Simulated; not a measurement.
SrHfSn3: single-point calculation

System: SrHfSn3 (5 atoms in the cell).
Method: DFT, PBE, plane waves, PAW, no spin polarisation.

The structure was made by swapping elements on the sites of another compound; it need not be a known phase. Figures and captions count atoms from 1; the log counts them from 0 in places.

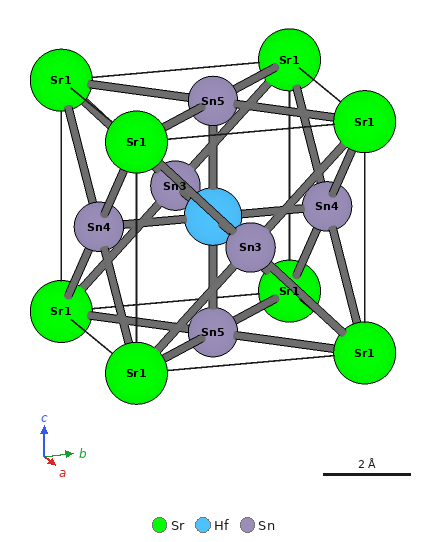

*The input geometry (ball-and-stick view of the cell of the calculation, seen slightly off an axis; atoms are numbered from 1 in the order of the input). An atom can appear more than once, as a periodic image.*

## The input
```yaml
crystal:
  lattice:
    - [5.5461501169, 0.0, 0.0]
    - [0.0, 5.5461501169, 0.0]
    - [0.0, 0.0, 5.5461501169]
  atoms:
    - { symbol: Sr, position: [0.0, 0.0, 0.0] }
    - { symbol: Hf, position: [0.5, 0.5, 0.5] }
    - { symbol: Sn, position: [0.0, 0.5, 0.5] }
    - { symbol: Sn, position: [0.5, 0.0, 0.5] }
    - { symbol: Sn, position: [0.5, 0.5, 0.0] }
basis:
  ecutwfc: "550 eV"
  ecutrho_ratio: 6
kpoints:
  mp_grid: { grid: [8, 8, 8] }
hamiltonian:
  xc: pbe
scf:
  occupations: { method: gaussian, width: 0.1 }
  initial_density: { chi_scale: 0.0 }
output:
  forces: true
  eigenvalues: true
  stress: true
```

Run on 1 thread of Arm Neoverse V2, 24 GiB of memory available, shared host.

Command:
```bash
dft run input.yaml --threads 1 --pin off --max-ram 2560MiB --backend cpu --events-out ev --progress --plain --runs-dir out
```

## What the program printed
```
Engine: dft, aarch64-unknown-linux-gnu
Pseudopotentials: kind: paw
Pseudopotential: Sr, paw, valence charge 10, recommended cutoff 420 eV (normal), Sr.paw
Pseudopotential: Hf, paw, valence charge 26, recommended cutoff 420 eV (normal), Hf.paw
Pseudopotential: Sn, paw, valence charge 14, recommended cutoff 420 eV (normal), Sn.paw
Functional definition: PBE
  parameter kappa = 0.804
  parameter beta = 0.06672455060314922
  exchange = pbe_x(kappa = kappa, mu = beta*pi^2/3)
  correlation = pbe_c(beta = beta)
Crystal: 5 atoms, lattice volume = 170.598 Å³
Basis set: ecut = 550 eV, 4945 PW (Γ), exchange–correlation on 108×108×108 points (8 copies of the dense FFT grid, shifted against one another)
Bands: 47, of which v1, the nominal top of the filled ones, is band 39 counted from 1 (38 counted from 0)
Symmetry: 48 space group operations
Space group: Pm-3m (ITA 221), of the structure as read, at distance tolerance 5.5e-5 Å
k-points: 35 of 512
Non-local potential: Sr, projectors of the file, l = 0: 3, l = 1: 2, l = 2: 2
Non-local potential: Hf, projectors of the file, l = 0: 3, l = 1: 2, l = 2: 2, l = 3: 3
Non-local potential: Sn, projectors of the file, l = 0: 2, l = 1: 2, l = 2: 2, l = 3: 2
PAW form: soft (Blöchl's): semilocal exchange-correlation on the pseudo side does not see the compensation charge
PAW one-centre angular grid: Sr, 110 points (default); XC on 64 Gauss nodes
PAW one-centre angular grid: Hf, 590 points (default); XC on 64 Gauss nodes
PAW one-centre angular grid: Sn, 590 points (default); XC on 64 Gauss nodes
Initial density: superposition of atomic densities (chi_scale 0, normalization cell)
Initial wavefunctions: pseudopotential atomic-orbital guess
Functional: x = pbe(κ = 0.804, μ = 0.2195149727645171), c = pbe(β = 0.06672455060314922)
SCF iter   1: F=—  HF=-37340.197352 eV  |F-HF|=—  |Δ(HF+E_count)|=         —  Δρ=3.12e-2  dr2=6.64e0  ethr=3.10e-3  ⟨swp⟩=8.6  Hψ=7004  notcnv=0
preconditioner: auto → Kerker (q_TF=auto, 2.395 Å⁻¹)  [metal: Δε(μ)=0.042 eV  Ē_g=16.346 eV  σ=0.100 eV  W_gap=0.23  n_scr=32 (ndim 8)  ℏωp=23.4 eV  f_vac=0.000  D(μ)=2.07/eV (n_scr^D=6)]
SCF iter   2: F=—  HF=-37339.388960 eV  |F-HF|=—  |Δ(HF+E_count)|=   8.08e-1  Δρ=1.77e-2  dr2=1.72e0  ethr=3.10e-3  ⟨swp⟩=2.9  Hψ=2299  notcnv=0  defer=47
SCF iter   3: F=—  HF=-37339.122365 eV  |F-HF|=—  |Δ(HF+E_count)|=   2.67e-1  Δρ=6.80e-3  dr2=3.34e-1  ethr=2.21e-3  ⟨swp⟩=2.5  Hψ=2414  notcnv=0  defer=48
SCF iter   4: F=—  HF=-37339.041268 eV  |F-HF|=—  |Δ(HF+E_count)|=   8.11e-2  Δρ=4.06e-3  dr2=8.17e-2  ethr=4.28e-4  ⟨swp⟩=2.9  Hψ=3356  notcnv=0  defer=53
SCF iter   5: F=—  HF=-37339.003762 eV  |F-HF|=—  |Δ(HF+E_count)|=   3.75e-2  Δρ=2.05e-3  dr2=1.87e-2  ethr=1.05e-4  ⟨swp⟩=2.4  Hψ=3279  notcnv=0  defer=51
SCF iter   6: F=—  HF=-37338.998486 eV  |F-HF|=—  |Δ(HF+E_count)|=   5.28e-3  Δρ=5.24e-4  dr2=1.05e-3  ethr=2.40e-5  ⟨swp⟩=2.1  Hψ=2996  notcnv=0  defer=51
SCF iter   7: F=—  HF=-37338.998382 eV  |F-HF|=—  |Δ(HF+E_count)|=   1.04e-4  Δρ=1.52e-4  dr2=7.85e-5  ethr=1.34e-6  ⟨swp⟩=2.0  Hψ=2999  notcnv=0  defer=51
SCF iter   8: F=—  HF=-37338.998312 eV  |F-HF|=—  |Δ(HF+E_count)|=   7.04e-5  Δρ=4.58e-5  dr2=6.41e-6  ethr=1.01e-7  ⟨swp⟩=2.0  Hψ=3021  notcnv=0  defer=51
SCF iter   9: F=—  HF=-37338.998314 eV  |F-HF|=—  |Δ(HF+E_count)|=   2.54e-6  Δρ=1.97e-5  dr2=1.14e-6  ethr=8.22e-9  ⟨swp⟩=2.0  Hψ=2959  notcnv=0  defer=51
SCF iter  10: F=-37338.998314 eV  HF=-37338.998314 eV  |F-HF|=1.14e-9  |Δ(HF+E_count)|=   9.57e-8  Δρ=6.41e-6  dr2=8.26e-8  ethr=1.28e-10  ⟨swp⟩=12.7  Hψ=9911  notcnv=0
SCF 1 converged in 10 iterations: F = -37338.998314 eV  dr2 = 8.26e-8
  greatest PAW one-centre occupation: 0.998 electrons in one spin orbital (limit 2), on the Hf atom at site 1 (counted from 0), in its partial waves of l = 0
```

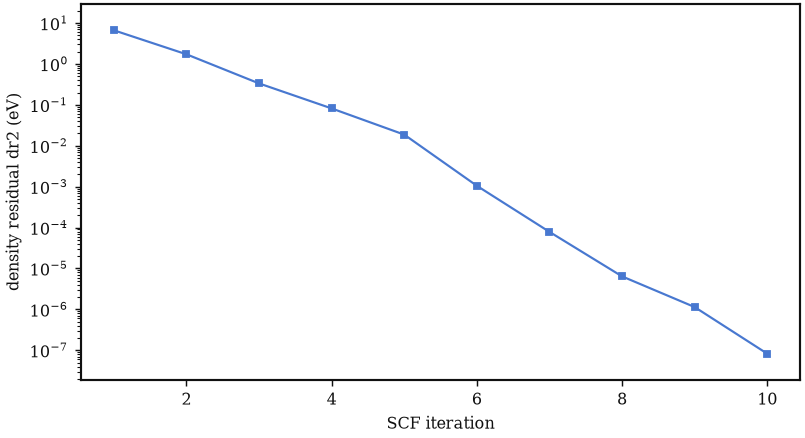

*Convergence of the self-consistent field: density residual dr2 against the SCF iteration.*

The residual falls at every step.

```
SCF converged after 10 iterations
Free energy (F): -37338.998314 eV
Harris-Foulkes:  -37338.998314 eV  (|F-HF|=1.14e-9)
Internal energy: -37338.984438 eV  (E = F + TS)
E sigma→0 (E₀):  -37338.991376 eV
Entropy (-TS):   -0.013876 eV (-2.775 meV/atom)
Fermi energy:    9.019107 eV
--- Per-component energies (eV) ---
  E_band       = -658.912930
  E_kinetic    = 1226.509786
  E_local      = -12479.514369  (includes V_loc(G=0)·N_el)
  E_nonlocal   = -1140.020006
  E_hartree    = 6066.218972
  E_xc         = -1618.956721
  E_vxc        = -713.622907  (∫ρ·V_xc dr)
  E_paw        = -22031.375395  (= ΣΔE_a)
  E_vpaw       = 315.297511  (= ΣTr[D̂ρ^β])
  E_aug_tail   = -0.000000  (compensation charges beyond the density's cutoff)
  E_ewald      = -7361.846705
  E_smearing   = -0.013876  (= −TS)
  E_closure    = 0.000000  (closes the sum)
  Σ components = -37338.998314   (vs F -37338.998314, Δ=0.00e0)
--- Forces (eV/Å), atoms counted from 1 ---
  atom   1  Sr     0.00000000    -0.00000000    -0.00000000
  atom   2  Hf     0.00000000    -0.00000000     0.00000000
  atom   3  Sn     0.00000000     0.00000000    -0.00000000
  atom   4  Sn     0.00000000    -0.00000000    -0.00000000
  atom   5  Sn     0.00000000     0.00000000     0.00000000
  max |Σ_I F_I| component: 1.53e-28 eV/Å
--- Stress (GPa, compression-positive) ---
       -0.006875       0.000000       0.000000
        0.000000      -0.006875       0.000000
        0.000000       0.000000      -0.006875
  P = ⅓ Tr σ = -0.0069 GPa (-0.069 kbar)
--- Band table (eV; the first three rows and the last of 35) ---
  k-point 0: bands = ["-52.9096", "-27.8383", "-21.6483", "-21.6483", "-21.6483", "-12.2402", "-12.2402", "-12.2402", "-12.2390", "-12.2390", "-12.2211", "-12.2115", "-12.2056", "-12.2056", "-12.1781", "-12.1781", "-12.1781", "-12.1192", "-12.1192", "-12.1192", "-9.7832", "-9.7832", "-9.7832", "-2.9048", "-2.8938", "-2.8938", "-2.8938", "-2.8889", "-2.8889", "-2.8889", "0.0362", "2.5561", "2.5561", "6.8399", "6.8399", "6.8399", "9.6086", "9.6086", "9.6086", "9.8287", "9.9959", "9.9959", "9.9959", "10.6992", "10.6992", "11.4705", "11.4705"]
  k-point 1: bands = ["-52.9096", "-27.8383", "-21.6509", "-21.6484", "-21.6484", "-12.2402", "-12.2402", "-12.2400", "-12.2389", "-12.2380", "-12.2189", "-12.2124", "-12.2055", "-12.2002", "-12.1782", "-12.1757", "-12.1757", "-12.1212", "-12.1212", "-12.1192", "-9.7841", "-9.7829", "-9.7829", "-2.9048", "-2.8938", "-2.8936", "-2.8936", "-2.8888", "-2.8888", "-2.8887", "0.1068", "2.4977", "2.5698", "6.7242", "6.8723", "6.8723", "9.0582", "9.0582", "9.4559", "9.6370", "10.0823", "10.5083", "10.5083", "10.7044", "10.8661", "11.3273", "11.4805"]
  k-point 2: bands = ["-52.9096", "-27.8382", "-21.6572", "-21.6486", "-21.6486", "-12.2403", "-12.2403", "-12.2397", "-12.2387", "-12.2354", "-12.2170", "-12.2148", "-12.2055", "-12.1839", "-12.1785", "-12.1689", "-12.1689", "-12.1272", "-12.1272", "-12.1192", "-9.7863", "-9.7821", "-9.7821", "-2.9048", "-2.8938", "-2.8932", "-2.8932", "-2.8885", "-2.8885", "-2.8883", "0.3034", "2.3170", "2.6037", "6.5852", "6.9719", "6.9719", "8.4409", "8.4409", "8.8384", "9.4143", "9.7116", "10.7708", "10.7708", "10.8604", "11.2255", "11.7740", "11.8478"]
  k-point 34: bands = ["-52.9093", "-27.8380", "-21.6670", "-21.6670", "-21.6670", "-12.2504", "-12.2339", "-12.2339", "-12.2324", "-12.2324", "-12.2324", "-12.1588", "-12.1588", "-12.1588", "-12.1495", "-12.1495", "-12.1495", "-12.1385", "-12.1385", "-12.1385", "-9.7880", "-9.7880", "-9.7880", "-2.9047", "-2.8913", "-2.8913", "-2.8913", "-2.8865", "-2.8865", "-2.8865", "2.2939", "2.2939", "2.2939", "4.4108", "6.0402", "6.0402", "6.0402", "7.6168", "7.6168", "9.7249", "11.7761", "11.7761", "11.7761", "12.2276", "12.2276", "12.2276", "12.2285"]
```

## Summary

| quantity | value |
| --- | --- |
| outcome | converged |
| space group (tolerance 0.01 Å) | Pm-3m (221) |
| electrons treated | 78 |
| free energy | −37338.9983 eV |
| Fermi energy | 9.019 eV |
| gap on the k-point mesh | none (metallic) |
| pressure | −0.01 GPa |
| largest force (length of the vector) | under 0.001 eV/Å |
| wall time | 25 s |
| peak memory | 0.7 GiB |

## Remarks

Settings chosen away from the usual ones: basis.ecutwfc set to 550 eV (from 420); basis.ecutrho_ratio set to 6; scf.initial_density.chi_scale set to 0.0. Spin–orbit coupling is left out, which matters for Hf.
